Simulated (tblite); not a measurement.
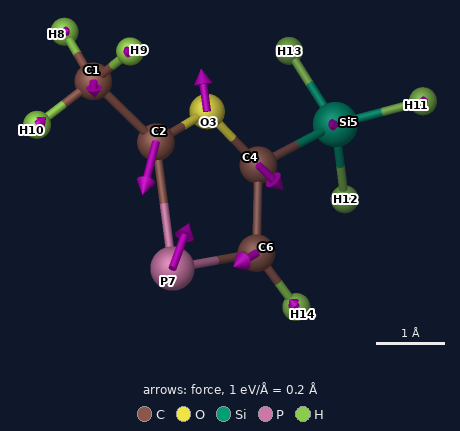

Starting geometry of C4H7OPSi with the computed forces as purple arrows. Style: ball-and-stick. Shown from a free direction.

All numbers below come from GFN2-xTB geometry optimisation, gas phase in tblite. 

Is this structure relaxed? If not, where do the atoms go?

It isn't relaxed: the largest force vector, on C2, is 4.63 eV/Å. The final displacements have little in common with the starting forces (cosine between the two patterns 0.22). H10 moves most after the best rigid fit: 0.51 Å. By element the largest moves are H 0.51 Å, P 0.21 Å, C 0.19 Å, O 0.05 Å, Si 0.04 Å. Near-neighbour distances that change, for instance: C2–P7 1.908 → 1.720 Å, C6–P7 1.894 → 1.763 Å, O3–C4 1.281 → 1.346 Å, C2–O3 1.277 → 1.341 Å. Bond angles that change, for instance: Si5–C4–C6 120.7° → 130.7°, C2–O3–C4 119.6° → 112.4°, O3–C4–Si5 121.9° → 115.7°. Among other motions, torsion angles change about C1–C2 by about 25°. Over 90 geometry steps the energy falls by 21.1 kcal/mol.
